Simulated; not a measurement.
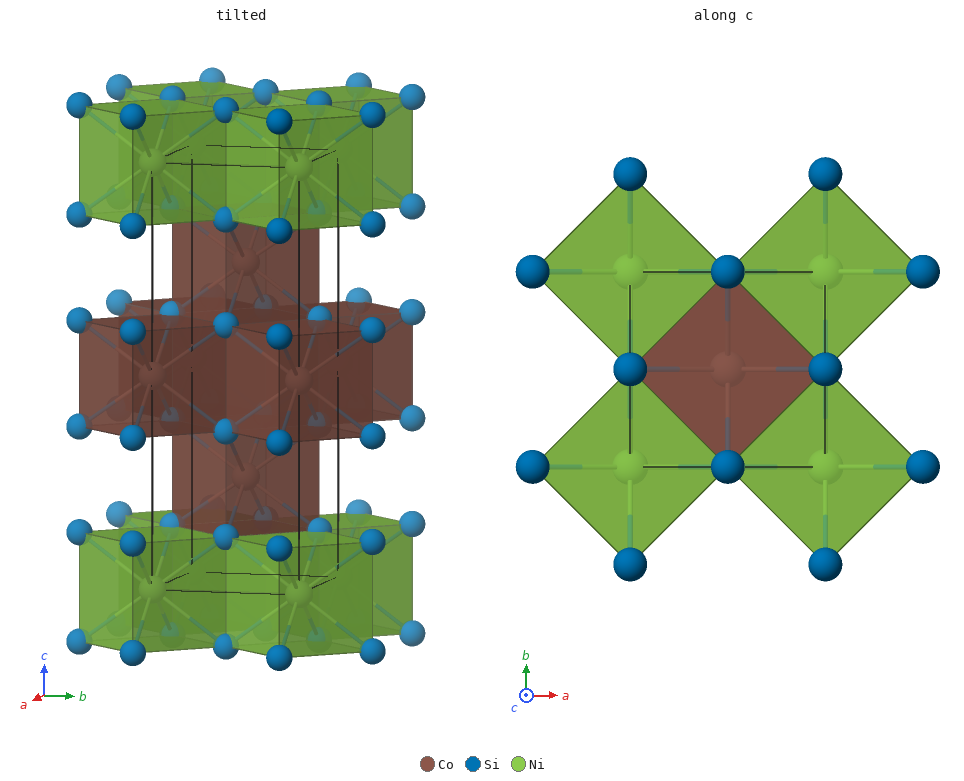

Structure drawing (polyhedral), viewed slightly off an axis and along the c axis. Thin lines show the conventional unit cell, with boundary atoms drawn in all their periodic places. Some neighbours outside the box are added.

Co₃Si₈Ni, space group P4/mmm (No. 123), a = 3.795 Å, b = 3.795 Å, c = 10.757 Å, α = 90.00°, β = 90.00°, γ = 90.00°. Provenance: a structure type filled with these elements by a generator (whether the compound takes this form wasn't checked). Earlier steps of the study may have refined or changed the cell and positions. It was the input of a calculation with the program.

This one geometry was computed with an electronic-structure code (DFT, plane waves, PAW) at three levels of theory: LDA, r2SCAN and PBE.

Which level gives the highest pressure at this volume, and what does that say about its equilibrium volume?

Answer. Highest: PBE (0.0 GPa), which points to the largest equilibrium volume. Lowest, with the smallest volume: LDA (-8.7 GPa). Levels within 0.5 GPa of each other can't be told apart.

How does the band gap change with the level of theory?

Answer. All levels give a metal.

Collect the results in a table.

Answer.
| level | cutoff (eV) | k-mesh of the run's cell | gap (eV) | pressure (GPa) |
| --- | --- | --- | --- | --- |
| LDA | 420 | 10×10×4 | metal | -8.7 |
| r2SCAN | 500 | 10×10×4 | metal | -4.8 |
| PBE | 420 | 10×10×4 | metal | 0.0 |

Gaps are taken on the k-mesh, the band path or extra points of each run.

Wall time of the runs with 12 atoms in the input: LDA single point, 4.4 min; PBE single point, 4.7 min; r2SCAN single point, 8.3 min. They ran on one thread of Intel Xeon at 2.5 GHz (Skylake/Cascade Lake). Launch command: `dft run input.yaml --threads 1 --pin off --max-ram 2560MiB --backend cpu --events-out ev --progress --plain --runs-dir out`. This isn't a like-for-like benchmark. The hosts were shared with other jobs. The program was a development build.
